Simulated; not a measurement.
# KHf: a trial structure relaxed, part 2 of 2

Aim: relax KHf from this start, caesium chloride type (Pm-3m, No. 221), and see where it ends.

DFT PBE, scalar-relativistic, plane waves, PAW. Earlier steps stand in the parts before.

## 4. Second relaxation

File input.yaml:

```yaml
crystal:
  lattice:
    - [4.0064360472, 0.0, 0.0]
    - [0.0, 4.0064360472, 0.0]
    - [0.0, 0.0, 4.0064360472]
  atoms:
    - { symbol: K, position: [0.0, 0.0, 0.0] }
    - { symbol: Hf, position: [0.5, 0.5, 0.5] }
basis:
  ecutwfc: 420
kpoints:
  mp_grid: { grid: [14, 14, 14] }
hamiltonian:
  xc: pbe
scf:
  occupations: { method: gaussian, width: 0.1 }
output:
  forces: true
  stress: true
  eigenvalues: true
  write_density: true
  write_potential: true
  elf: true
  volumetric_format: npy
relax:
  adjacent_minimum: "off"
  f_tol: 0.01
  max_steps: 80
  cell: { stress_tol: 0.05 }
```

On the command line:

```
dft run input.yaml --threads 1 --pin off --max-ram 2560MiB --backend cpu --events-out ev --progress --plain --runs-dir out
```

What it wrote, shortened:

```text
Warning: RAYON_NUM_THREADS=1 ignored (pool sized by the plan → 1); use --threads N
[...]
Pseudopotentials: kind: paw
Pseudopotential: K, paw, valence charge 9, recommended cutoff 420 eV (normal), K.paw
Pseudopotential: Hf, paw, valence charge 26, recommended cutoff 420 eV (normal), Hf.paw
Functional definition: PBE
[...]
Crystal: 2 atoms, lattice volume = 64.309 Å³
Basis set: ecut = 420 eV, 1237 PW (Γ), exchange–correlation on 54×54×54 points (8 copies of the dense FFT grid, shifted against one another)
Bands: 22, of which v1, the nominal top of the filled ones, is band 18 counted from 1 (17 counted from 0)
Symmetry: 48 space group operations
Space group: Pm-3m (ITA 221), of the structure as read, at distance tolerance 4.0e-5 Å
k-points: 120 of 2744
[...]
SCF iter   1: F=—  HF=-17255.660130 eV  |F-HF|=—  |Δ(HF+E_count)|=         —  Δρ=5.09e-3  dr2=2.56e-2  ethr=1.77e-3  ⟨swp⟩=5.5  Hψ=11159  notcnv=0
[...]
Free energy (F): -17255.653309 eV
[...]
E sigma→0 (E₀):  -17255.649380 eV
Entropy (-TS):   -0.007858 eV (-3.929 meV/atom)
Fermi energy:    9.528296 eV
[...]
--- Forces (eV/Å), atoms counted from 1 ---
  atom   1  K      0.00000000    -0.00000000     0.00000000
  atom   2  Hf     0.00000000     0.00000000    -0.00000000
[...]
--- Stress (GPa, compression-positive) ---
        0.002643      -0.000000       0.000000
        0.000000       0.002643      -0.000000
        0.000000       0.000000       0.002643
  P = ⅓ Tr σ = 0.0026 GPa (0.026 kbar)
--- Band table (eV; the first three rows and the last of 120) ---
[... band rows left out ...]
[...]
--- Relaxed structure (1 steps of the walk, 1 accepted, 1 SCFs on fresh bases) ---
  F+E_penalty+E_count = -17255.65330923 eV   max|allowed force component| = 1.578e-29 eV/Å   (the final SCF, on the basis selected at the relaxed cell)
  cell:  # Å, volume = 64.3094 Å³
    - [4.0064360472, 0.0, 0.0]
    - [0.0, 4.0064360472, 0.0]
    - [0.0, 0.0, 4.0064360472]
  atoms:
    - { symbol: K, position: [0.0, 0.0, 0.0] }
    - { symbol: Hf, position: [0.5, 0.5, 0.5] }
```

Wall time 29 s (1 thread of Intel Xeon Platinum 8259CL at 2.50GHz (Skylake/Cascade Lake), shared host); peak memory 0.5 GiB.

Relaxation path:

| step | E - E(step 1) (eV/cell) | largest force component (eV/Å) | pressure (GPa) | volume (Å³) |
| --- | --- | --- | --- | --- |
| 1 | 0.0000 | 0.0000 | 0.00 | 64.31 |
| 2 | 0.0000 | 0.0000 | 0.00 | 64.31 |

Step 1 is the start. Step 2 repeats the geometry before it on a plane-wave basis chosen anew for that cell, so its energy need not be comparable with the rows above.

|  | before | after | change |
| --- | --- | --- | --- |
| a (Å) | 4.006 | 4.006 | 0.0 % |
| b (Å) | 4.006 | 4.006 | 0.0 % |
| c (Å) | 4.006 | 4.006 | 0.0 % |
| volume (Å³/atom) | 32.15 | 32.15 | 0.0 % |
| shortest distance (Å) | 3.470 | 3.470 | 0.0 % |
| space group (0.01 Å) | Pm-3m | Pm-3m | same |

Forces and stress were held to the start's 48 operations: a distortion of lower symmetry was not tested.

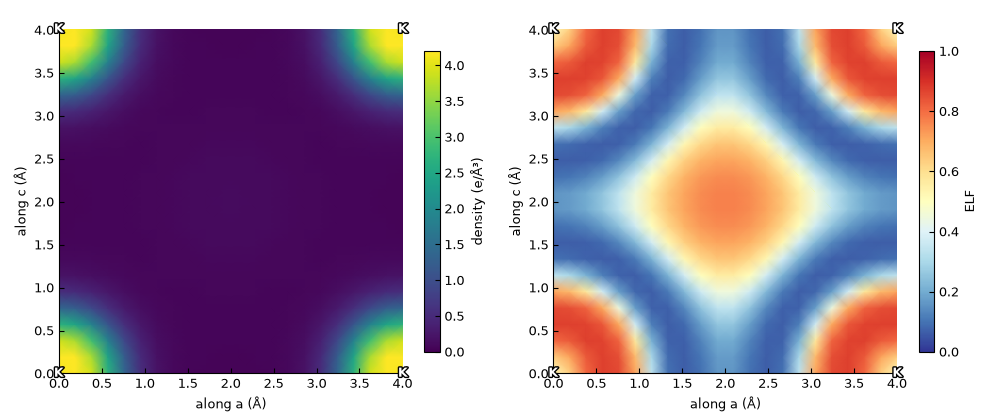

Density (left) and ELF (right) in a lattice plane of the grid's cell (edges 4.01 and 4.01 Å, at 0.000 of the third edge), which holds K. Only atoms in the plane are labelled. Both are smooth fields of the valence electrons: close to the nuclei they are not physical.

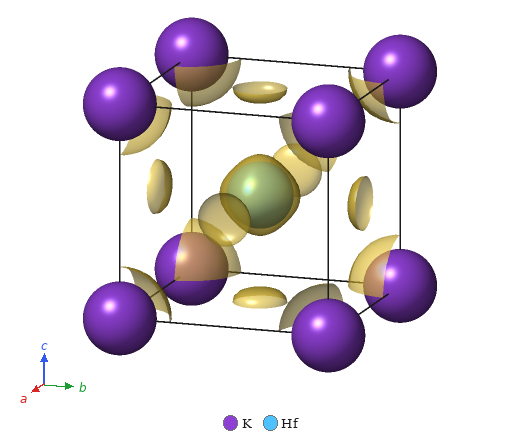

Surface of ELF = 0.71, drawn in one cell.

The highest ELF values outside the cores: 0.77 between the atoms, 2.0 Å from Hf.

## 5. Results

What follows sums up all 2 parts. Changes of volume or cell count from the first structure of part 1.

Formation energies count from the elements, computed with the same settings in runs not shown here.

| quantity | value |
| --- | --- |
| cell | a = 4.006 Å, b = 4.006 Å, c = 4.006 Å, α = 90.00°, β = 90.00°, γ = 90.00° |
| space group | Pm-3m (No. 221) |
| volume | 32.15 Å³/atom |
| gap on the mesh | none (metal) |
| formation energy from the elements | +1.748 eV/atom |

**Reading.** The space group stayed Pm-3m, and from the first guess the volume went from 28.86 to 32.15 Å³/atom. The formation energy of +1.75 eV/atom is positive, so the elements lie lower than this structure; another structure of the compound can lie lower. Spin-orbit coupling is left out for Hf.
